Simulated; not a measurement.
## TiSiH4ClOF3: molecular dynamics (part 1 of 3)

TiSiH4ClOF3, computed with RKS PBE/def2-SVP.

It belongs to a series of runs on one base structure; here: dynamics from the highest image of the converged band. Figures and captions count atoms from 1; the log counts them from 0 in places.

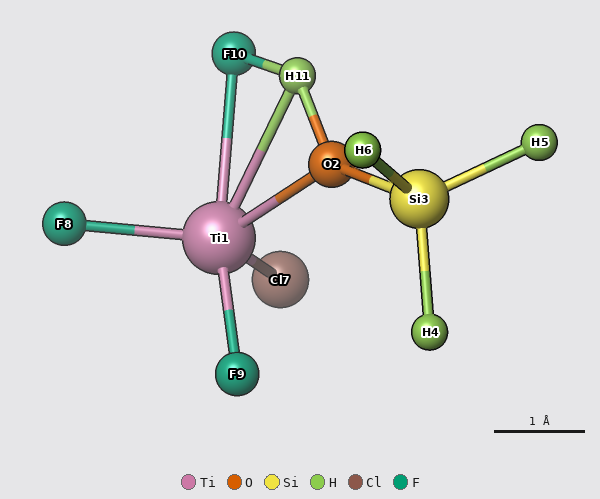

Fig. 1: The structure as given in the input (ball-and-stick view, seen at a tilt; atoms are numbered from 1 in the order of the input). Sticks mark near contacts.

Input:
```yaml
crystal:
  periodic: [false, false, false]
  atoms:
    - { symbol: Ti, position_ang: [0.091461, 0.2778, 0.02693] }
    - { symbol: O, position_ang: [-0.255308, 0.274065, 1.967599] }
    - { symbol: Si, position_ang: [-1.252316, -0.465699, 3.137224] }
    - { symbol: H, position_ang: [-1.891897, -1.664584, 2.508385] }
    - { symbol: H, position_ang: [-0.387496, -0.864163, 4.297271] }
    - { symbol: H, position_ang: [-2.290808, 0.521089, 3.585919] }
    - { symbol: Cl, position_ang: [1.852893, -0.785683, -0.73388] }
    - { symbol: F, position_ang: [-0.459476, 1.509198, -1.072085] }
    - { symbol: F, position_ang: [-1.186157, -0.901409, -0.17273] }
    - { symbol: F, position_ang: [1.170751, 1.717168, 1.076125] }
    - { symbol: H, position_ang: [0.565751, 1.190418, 1.881442] }
basis:
  gaussian: { orbitals: def2-SVP }
hamiltonian:
  xc: pbe
md:
  timestep: 0.5
  n_steps: 200
  ensemble: nve
  temperature: 300.0
  initial_velocities: maxwell_boltzmann
  seed: 4759
```

Launched with:
```bash
dft run input.yaml --threads 4 --pin off --max-ram 5120MiB --backend cpu --events-out ev --progress --plain --runs-dir out
```

What the program printed:
```
Engine: dft, aarch64-unknown-linux-gnu
Functional definition: PBE
  parameter kappa = 0.804
  parameter beta = 0.06672455060314922
  exchange = pbe_x(kappa = kappa, mu = beta*pi^2/3)
  correlation = pbe_c(beta = beta)
1590 factors; their error is unknown
mean field evaluation 1: about -53734.8489 eV, gradient 7.6e1 eV
mean field evaluation 2: about -53338.9989 eV, gradient 4.5e2 eV
mean field evaluation 4: about -53731.0548 eV, gradient 8.5e1 eV
mean field evaluation 8: about -53744.6682 eV, gradient 1.3e0 eV
mean field evaluation 16: about -53744.5899 eV, gradient 2.2e-3 eV
mean field -53744.58985777 eV, -1975.0772478818 hartree, gradient 2.9e-5 eV, S^2 0.000000; 0 other end points of the search recorded, 0 dependent functions left out
the calculation of the forces begins
reference -53744.58995650 eV, -1975.0772515097 hartree; 46, 46 occupied and 97, 97 virtual orbitals, 1590 factors
md step     0: t =     0.00 fs  T =   300.0 K  F+E_penalty+E_count = -53744.58985777 eV  E_kin = 0.349002 eV  conserved = -53744.24085578 eV  (32 SCF iters)
these checks for a lower state are left out or cut short: starts, cluster_reference, orbital_swaps, neighbouring_geometries, increment
1590 factors; their error is unknown
mean field -53744.58817926 eV, -1975.0771861976 hartree, gradient 1.0e-5 eV, S^2 0.000000; 0 other end points of the search recorded, 0 dependent functions left out
the calculation of the forces begins
reference -53744.58827803 eV, -1975.0771898271 hartree; 46, 46 occupied and 97, 97 virtual orbitals, 1590 factors
md step     1: t =     0.50 fs  T =   298.6 K  F+E_penalty+E_count = -53744.58817926 eV  E_kin = 0.347331 eV  conserved = -53744.24084786 eV  (35 SCF iters)
[... from here on the SCF iterations and repeated set-up lines of each step are left out, up to the last step ...]
md step     2: t =     1.00 fs  T =   294.3 K  F+E_penalty+E_count = -53744.58321220 eV  E_kin = 0.342389 eV  conserved = -53744.24082363 eV  (35 SCF iters)
md step     3: t =     1.50 fs  T =   287.6 K  F+E_penalty+E_count = -53744.57534082 eV  E_kin = 0.334555 eV  conserved = -53744.24078606 eV  (35 SCF iters)
md step     4: t =     2.00 fs  T =   278.9 K  F+E_penalty+E_count = -53744.56515921 eV  E_kin = 0.324419 eV  conserved = -53744.24074006 eV  (34 SCF iters)
md step     5: t =     2.50 fs  T =   268.8 K  F+E_penalty+E_count = -53744.55339359 eV  E_kin = 0.312702 eV  conserved = -53744.24069187 eV  (35 SCF iters)
md step     6: t =     3.00 fs  T =   258.0 K  F+E_penalty+E_count = -53744.54080478 eV  E_kin = 0.300157 eV  conserved = -53744.24064774 eV  (35 SCF iters)
md step     7: t =     3.50 fs  T =   247.1 K  F+E_penalty+E_count = -53744.52808957 eV  E_kin = 0.287477 eV  conserved = -53744.24061300 eV  (35 SCF iters)
md step     8: t =     4.00 fs  T =   236.6 K  F+E_penalty+E_count = -53744.51579929 eV  E_kin = 0.275209 eV  conserved = -53744.24059040 eV  (35 SCF iters)
md step     9: t =     4.50 fs  T =   226.7 K  F+E_penalty+E_count = -53744.50429333 eV  E_kin = 0.263713 eV  conserved = -53744.24058059 eV  (35 SCF iters)
md step    10: t =     5.00 fs  T =   217.6 K  F+E_penalty+E_count = -53744.49373146 eV  E_kin = 0.253150 eV  conserved = -53744.24058132 eV  (35 SCF iters)
md step    11: t =     5.50 fs  T =   209.3 K  F+E_penalty+E_count = -53744.48410463 eV  E_kin = 0.243516 eV  conserved = -53744.24058877 eV  (35 SCF iters)
md step    12: t =     6.00 fs  T =   201.7 K  F+E_penalty+E_count = -53744.47529214 eV  E_kin = 0.234692 eV  conserved = -53744.24059999 eV  (35 SCF iters)
md step    13: t =     6.50 fs  T =   194.7 K  F+E_penalty+E_count = -53744.46712298 eV  E_kin = 0.226513 eV  conserved = -53744.24061013 eV  (36 SCF iters)
md step    14: t =     7.00 fs  T =   188.1 K  F+E_penalty+E_count = -53744.45943850 eV  E_kin = 0.218822 eV  conserved = -53744.24061615 eV  (35 SCF iters)
md step    15: t =     7.50 fs  T =   181.8 K  F+E_penalty+E_count = -53744.45213597 eV  E_kin = 0.211519 eV  conserved = -53744.24061726 eV  (35 SCF iters)
md step    16: t =     8.00 fs  T =   175.9 K  F+E_penalty+E_count = -53744.44519044 eV  E_kin = 0.204577 eV  conserved = -53744.24061372 eV  (35 SCF iters)
md step    17: t =     8.50 fs  T =   170.2 K  F+E_penalty+E_count = -53744.43865708 eV  E_kin = 0.198052 eV  conserved = -53744.24060539 eV  (35 SCF iters)
md step    18: t =     9.00 fs  T =   165.1 K  F+E_penalty+E_count = -53744.43266183 eV  E_kin = 0.192068 eV  conserved = -53744.24059423 eV  (33 SCF iters)
md step    19: t =     9.50 fs  T =   160.6 K  F+E_penalty+E_count = -53744.42737693 eV  E_kin = 0.186795 eV  conserved = -53744.24058197 eV  (35 SCF iters)
md step    20: t =    10.00 fs  T =   156.8 K  F+E_penalty+E_count = -53744.42299402 eV  E_kin = 0.182424 eV  conserved = -53744.24057038 eV  (35 SCF iters)
md step    21: t =    10.50 fs  T =   154.0 K  F+E_penalty+E_count = -53744.41969561 eV  E_kin = 0.179135 eV  conserved = -53744.24056102 eV  (35 SCF iters)
md step    22: t =    11.00 fs  T =   152.2 K  F+E_penalty+E_count = -53744.41762890 eV  E_kin = 0.177074 eV  conserved = -53744.24055534 eV  (35 SCF iters)
md step    23: t =    11.50 fs  T =   151.6 K  F+E_penalty+E_count = -53744.41688324 eV  E_kin = 0.176329 eV  conserved = -53744.24055429 eV  (35 SCF iters)
md step    24: t =    12.00 fs  T =   152.1 K  F+E_penalty+E_count = -53744.41747396 eV  E_kin = 0.176916 eV  conserved = -53744.24055821 eV  (35 SCF iters)
md step    25: t =    12.50 fs  T =   153.7 K  F+E_penalty+E_count = -53744.41933440 eV  E_kin = 0.178767 eV  conserved = -53744.24056746 eV  (35 SCF iters)
md step    26: t =    13.00 fs  T =   156.2 K  F+E_penalty+E_count = -53744.42231501 eV  E_kin = 0.181734 eV  conserved = -53744.24058115 eV  (35 SCF iters)
md step    27: t =    13.50 fs  T =   159.5 K  F+E_penalty+E_count = -53744.42619424 eV  E_kin = 0.185596 eV  conserved = -53744.24059821 eV  (35 SCF iters)
md step    28: t =    14.00 fs  T =   163.4 K  F+E_penalty+E_count = -53744.43069733 eV  E_kin = 0.190080 eV  conserved = -53744.24061690 eV  (35 SCF iters)
md step    29: t =    14.50 fs  T =   167.5 K  F+E_penalty+E_count = -53744.43552288 eV  E_kin = 0.194888 eV  conserved = -53744.24063465 eV  (35 SCF iters)
md step    30: t =    15.00 fs  T =   171.7 K  F+E_penalty+E_count = -53744.44037618 eV  E_kin = 0.199726 eV  conserved = -53744.24065063 eV  (35 SCF iters)
md step    31: t =    15.50 fs  T =   175.6 K  F+E_penalty+E_count = -53744.44499582 eV  E_kin = 0.204333 eV  conserved = -53744.24066295 eV  (35 SCF iters)
md step    32: t =    16.00 fs  T =   179.2 K  F+E_penalty+E_count = -53744.44917749 eV  E_kin = 0.208506 eV  conserved = -53744.24067101 eV  (35 SCF iters)
md step    33: t =    16.50 fs  T =   182.3 K  F+E_penalty+E_count = -53744.45278215 eV  E_kin = 0.212107 eV  conserved = -53744.24067542 eV  (35 SCF iters)
md step    34: t =    17.00 fs  T =   184.9 K  F+E_penalty+E_count = -53744.45572755 eV  E_kin = 0.215050 eV  conserved = -53744.24067779 eV  (35 SCF iters)
md step    35: t =    17.50 fs  T =   186.8 K  F+E_penalty+E_count = -53744.45796400 eV  E_kin = 0.217284 eV  conserved = -53744.24068037 eV  (35 SCF iters)
md step    36: t =    18.00 fs  T =   188.0 K  F+E_penalty+E_count = -53744.45944045 eV  E_kin = 0.218756 eV  conserved = -53744.24068461 eV  (35 SCF iters)
md step    37: t =    18.50 fs  T =   188.6 K  F+E_penalty+E_count = -53744.46007488 eV  E_kin = 0.219382 eV  conserved = -53744.24069273 eV  (33 SCF iters)
md step    38: t =    19.00 fs  T =   188.3 K  F+E_penalty+E_count = -53744.45973379 eV  E_kin = 0.219029 eV  conserved = -53744.24070469 eV  (34 SCF iters)
md step    39: t =    19.50 fs  T =   187.0 K  F+E_penalty+E_count = -53744.45823719 eV  E_kin = 0.217519 eV  conserved = -53744.24071822 eV  (35 SCF iters)
md step    40: t =    20.00 fs  T =   184.5 K  F+E_penalty+E_count = -53744.45538972 eV  E_kin = 0.214660 eV  conserved = -53744.24072972 eV  (35 SCF iters)
md step    41: t =    20.50 fs  T =   180.8 K  F+E_penalty+E_count = -53744.45103208 eV  E_kin = 0.210296 eV  conserved = -53744.24073570 eV  (35 SCF iters)
md step    42: t =    21.00 fs  T =   175.7 K  F+E_penalty+E_count = -53744.44509897 eV  E_kin = 0.204367 eV  conserved = -53744.24073245 eV  (35 SCF iters)
md step    43: t =    21.50 fs  T =   169.3 K  F+E_penalty+E_count = -53744.43767216 eV  E_kin = 0.196954 eV  conserved = -53744.24071791 eV  (35 SCF iters)
md step    44: t =    22.00 fs  T =   161.9 K  F+E_penalty+E_count = -53744.42901105 eV  E_kin = 0.188319 eV  conserved = -53744.24069185 eV  (35 SCF iters)
md step    45: t =    22.50 fs  T =   153.8 K  F+E_penalty+E_count = -53744.41955363 eV  E_kin = 0.178897 eV  conserved = -53744.24065641 eV  (35 SCF iters)
md step    46: t =    23.00 fs  T =   145.5 K  F+E_penalty+E_count = -53744.40988399 eV  E_kin = 0.169268 eV  conserved = -53744.24061596 eV  (35 SCF iters)
md step    47: t =    23.50 fs  T =   137.6 K  F+E_penalty+E_count = -53744.40066867 eV  E_kin = 0.160094 eV  conserved = -53744.24057434 eV  (35 SCF iters)
md step    48: t =    24.00 fs  T =   130.7 K  F+E_penalty+E_count = -53744.39257933 eV  E_kin = 0.152042 eV  conserved = -53744.24053758 eV  (35 SCF iters)
md step    49: t =    24.50 fs  T =   125.2 K  F+E_penalty+E_count = -53744.38620364 eV  E_kin = 0.145693 eV  conserved = -53744.24051097 eV  (35 SCF iters)
md step    50: t =    25.00 fs  T =   121.6 K  F+E_penalty+E_count = -53744.38196697 eV  E_kin = 0.141469 eV  conserved = -53744.24049796 eV  (35 SCF iters)
md step    51: t =    25.50 fs  T =   120.0 K  F+E_penalty+E_count = -53744.38007712 eV  E_kin = 0.139577 eV  conserved = -53744.24050004 eV  (35 SCF iters)
md step    52: t =    26.00 fs  T =   120.3 K  F+E_penalty+E_count = -53744.38050147 eV  E_kin = 0.139985 eV  conserved = -53744.24051648 eV  (35 SCF iters)
md step    53: t =    26.50 fs  T =   122.4 K  F+E_penalty+E_count = -53744.38298053 eV  E_kin = 0.142436 eV  conserved = -53744.24054408 eV  (35 SCF iters)
md step    54: t =    27.00 fs  T =   125.9 K  F+E_penalty+E_count = -53744.38707747 eV  E_kin = 0.146499 eV  conserved = -53744.24057823 eV  (35 SCF iters)
md step    55: t =    27.50 fs  T =   130.3 K  F+E_penalty+E_count = -53744.39225271 eV  E_kin = 0.151639 eV  conserved = -53744.24061332 eV  (35 SCF iters)
md step    56: t =    28.00 fs  T =   135.2 K  F+E_penalty+E_count = -53744.39795321 eV  E_kin = 0.157309 eV  conserved = -53744.24064380 eV  (34 SCF iters)
md step    57: t =    28.50 fs  T =   140.1 K  F+E_penalty+E_count = -53744.40370163 eV  E_kin = 0.163037 eV  conserved = -53744.24066484 eV  (35 SCF iters)
md step    58: t =    29.00 fs  T =   144.8 K  F+E_penalty+E_count = -53744.40917281 eV  E_kin = 0.168501 eV  conserved = -53744.24067226 eV  (35 SCF iters)
md step    59: t =    29.50 fs  T =   149.2 K  F+E_penalty+E_count = -53744.41425164 eV  E_kin = 0.173586 eV  conserved = -53744.24066579 eV  (34 SCF iters)
md step    60: t =    30.00 fs  T =   153.4 K  F+E_penalty+E_count = -53744.41905373 eV  E_kin = 0.178409 eV  conserved = -53744.24064518 eV  (34 SCF iters)
md step    61: t =    30.50 fs  T =   157.6 K  F+E_penalty+E_count = -53744.42391748 eV  E_kin = 0.183304 eV  conserved = -53744.24061363 eV  (34 SCF iters)
md step    62: t =    31.00 fs  T =   162.3 K  F+E_penalty+E_count = -53744.42935235 eV  E_kin = 0.188776 eV  conserved = -53744.24057672 eV  (34 SCF iters)
md step    63: t =    31.50 fs  T =   168.0 K  F+E_penalty+E_count = -53744.43594826 eV  E_kin = 0.195406 eV  conserved = -53744.24054256 eV  (34 SCF iters)
md step    64: t =    32.00 fs  T =   175.1 K  F+E_penalty+E_count = -53744.44424906 eV  E_kin = 0.203729 eV  conserved = -53744.24052049 eV  (34 SCF iters)
md step    65: t =    32.50 fs  T =   184.0 K  F+E_penalty+E_count = -53744.45460548 eV  E_kin = 0.214085 eV  conserved = -53744.24052025 eV  (34 SCF iters)
md step    66: t =    33.00 fs  T =   194.7 K  F+E_penalty+E_count = -53744.46702977 eV  E_kin = 0.226481 eV  conserved = -53744.24054917 eV  (34 SCF iters)
md step    67: t =    33.50 fs  T =   206.7 K  F+E_penalty+E_count = -53744.48108896 eV  E_kin = 0.240479 eV  conserved = -53744.24060952 eV  (34 SCF iters)
md step    68: t =    34.00 fs  T =   219.4 K  F+E_penalty+E_count = -53744.49587964 eV  E_kin = 0.255184 eV  conserved = -53744.24069575 eV  (34 SCF iters)
md step    69: t =    34.50 fs  T =   231.5 K  F+E_penalty+E_count = -53744.51012730 eV  E_kin = 0.269335 eV  conserved = -53744.24079205 eV  (34 SCF iters)
md step    70: t =    35.00 fs  T =   242.0 K  F+E_penalty+E_count = -53744.52243966 eV  E_kin = 0.281566 eV  conserved = -53744.24087386 eV  (34 SCF iters)
md step    71: t =    35.50 fs  T =   250.0 K  F+E_penalty+E_count = -53744.53169281 eV  E_kin = 0.290782 eV  conserved = -53744.24091090 eV  (34 SCF iters)
md step    72: t =    36.00 fs  T =   254.9 K  F+E_penalty+E_count = -53744.53746501 eV  E_kin = 0.296582 eV  conserved = -53744.24088344 eV  (34 SCF iters)
md step    73: t =    36.50 fs  T =   257.5 K  F+E_penalty+E_count = -53744.54031688 eV  E_kin = 0.299522 eV  conserved = -53744.24079523 eV  (34 SCF iters)
md step    74: t =    37.00 fs  T =   258.8 K  F+E_penalty+E_count = -53744.54170261 eV  E_kin = 0.301021 eV  conserved = -53744.24068192 eV  (34 SCF iters)
md step    75: t =    37.50 fs  T =   260.3 K  F+E_penalty+E_count = -53744.54340646 eV  E_kin = 0.302805 eV  conserved = -53744.24060117 eV  (34 SCF iters)
md step    76: t =    38.00 fs  T =   263.1 K  F+E_penalty+E_count = -53744.54668444 eV  E_kin = 0.306086 eV  conserved = -53744.24059870 eV  (24 SCF iters)
md step    77: t =    38.50 fs  T =   267.3 K  F+E_penalty+E_count = -53744.55158580 eV  E_kin = 0.310907 eV  conserved = -53744.24067908 eV  (34 SCF iters)
md step    78: t =    39.00 fs  T =   271.7 K  F+E_penalty+E_count = -53744.55689629 eV  E_kin = 0.316096 eV  conserved = -53744.24080028 eV  (34 SCF iters)
md step    79: t =    39.50 fs  T =   275.0 K  F+E_penalty+E_count = -53744.56077095 eV  E_kin = 0.319870 eV  conserved = -53744.24090067 eV  (34 SCF iters)
md step    80: t =    40.00 fs  T =   275.7 K  F+E_penalty+E_count = -53744.56166763 eV  E_kin = 0.320733 eV  conserved = -53744.24093423 eV  (34 SCF iters)
md step    81: t =    40.50 fs  T =   273.5 K  F+E_penalty+E_count = -53744.55905811 eV  E_kin = 0.318168 eV  conserved = -53744.24088999 eV  (34 SCF iters)
md step    82: t =    41.00 fs  T =   268.9 K  F+E_penalty+E_count = -53744.55361929 eV  E_kin = 0.312831 eV  conserved = -53744.24078820 eV  (34 SCF iters)
md step    83: t =    41.50 fs  T =   263.3 K  F+E_penalty+E_count = -53744.54693899 eV  E_kin = 0.306274 eV  conserved = -53744.24066461 eV  (34 SCF iters)
md step    84: t =    42.00 fs  T =   258.2 K  F+E_penalty+E_count = -53744.54095998 eV  E_kin = 0.300403 eV  conserved = -53744.24055671 eV  (34 SCF iters)
md step    85: t =    42.50 fs  T =   255.2 K  F+E_penalty+E_count = -53744.53738852 eV  E_kin = 0.296894 eV  conserved = -53744.24049405 eV  (34 SCF iters)
md step    86: t =    43.00 fs  T =   255.1 K  F+E_penalty+E_count = -53744.53721782 eV  E_kin = 0.296723 eV  conserved = -53744.24049500 eV  (34 SCF iters)
md step    87: t =    43.50 fs  T =   257.8 K  F+E_penalty+E_count = -53744.54043607 eV  E_kin = 0.299872 eV  conserved = -53744.24056427 eV  (34 SCF iters)
md step    88: t =    44.00 fs  T =   262.4 K  F+E_penalty+E_count = -53744.54596025 eV  E_kin = 0.305271 eV  conserved = -53744.24068959 eV  (34 SCF iters)
md step    89: t =    44.50 fs  T =   267.3 K  F+E_penalty+E_count = -53744.55184458 eV  E_kin = 0.311004 eV  conserved = -53744.24084086 eV  (34 SCF iters)
md step    90: t =    45.00 fs  T =   270.6 K  F+E_penalty+E_count = -53744.55579836 eV  E_kin = 0.314832 eV  conserved = -53744.24096611 eV  (34 SCF iters)
md step    91: t =    45.50 fs  T =   270.8 K  F+E_penalty+E_count = -53744.55600754 eV  E_kin = 0.315003 eV  conserved = -53744.24100413 eV  (32 SCF iters)
md step    92: t =    46.00 fs  T =   267.5 K  F+E_penalty+E_count = -53744.55206227 eV  E_kin = 0.311150 eV  conserved = -53744.24091274 eV  (34 SCF iters)
md step    93: t =    46.50 fs  T =   262.0 K  F+E_penalty+E_count = -53744.54555154 eV  E_kin = 0.304845 eV  conserved = -53744.24070642 eV  (34 SCF iters)
md step    94: t =    47.00 fs  T =   257.3 K  F+E_penalty+E_count = -53744.53977212 eV  E_kin = 0.299298 eV  conserved = -53744.24047447 eV  (34 SCF iters)
md step    95: t =    47.50 fs  T =   256.1 K  F+E_penalty+E_count = -53744.53833291 eV  E_kin = 0.297989 eV  conserved = -53744.24034365 eV  (34 SCF iters)
md step    96: t =    48.00 fs  T =   260.3 K  F+E_penalty+E_count = -53744.54324787 eV  E_kin = 0.302854 eV  conserved = -53744.24039396 eV  (34 SCF iters)
md step    97: t =    48.50 fs  T =   269.2 K  F+E_penalty+E_count = -53744.55375480 eV  E_kin = 0.313158 eV  conserved = -53744.24059673 eV  (34 SCF iters)
md step    98: t =    49.00 fs  T =   280.1 K  F+E_penalty+E_count = -53744.56674470 eV  E_kin = 0.325907 eV  conserved = -53744.24083734 eV  (34 SCF iters)
md step    99: t =    49.50 fs  T =   290.1 K  F+E_penalty+E_count = -53744.57847583 eV  E_kin = 0.337477 eV  conserved = -53744.24099857 eV  (34 SCF iters)
md step   100: t =    50.00 fs  T =   296.8 K  F+E_penalty+E_count = -53744.58636289 eV  E_kin = 0.345335 eV  conserved = -53744.24102809 eV  (34 SCF iters)
md step   101: t =    50.50 fs  T =   299.9 K  F+E_penalty+E_count = -53744.58983720 eV  E_kin = 0.348893 eV  conserved = -53744.24094427 eV  (34 SCF iters)
md step   102: t =    51.00 fs  T =   300.3 K  F+E_penalty+E_count = -53744.59012204 eV  E_kin = 0.349318 eV  conserved = -53744.24080372 eV  (34 SCF iters)
md step   103: t =    51.50 fs  T =   299.7 K  F+E_penalty+E_count = -53744.58937212 eV  E_kin = 0.348704 eV  conserved = -53744.24066829 eV  (34 SCF iters)
md step   104: t =    52.00 fs  T =   300.1 K  F+E_penalty+E_count = -53744.58970148 eV  E_kin = 0.349117 eV  conserved = -53744.24058455 eV  (34 SCF iters)
md step   105: t =    52.50 fs  T =   302.4 K  F+E_penalty+E_count = -53744.59242726 eV  E_kin = 0.351849 eV  conserved = -53744.24057818 eV  (34 SCF iters)
md step   106: t =    53.00 fs  T =   306.9 K  F+E_penalty+E_count = -53744.59764624 eV  E_kin = 0.356993 eV  conserved = -53744.24065306 eV  (33 SCF iters)
```

The PBE/def2-SVP dynamics run behind this (11 atoms in its input) took 7.7 min (wall time) on 4 threads of Arm Neoverse V1, with a peak memory of 0.23 GiB. The host was shared with other jobs. The program was a development build.
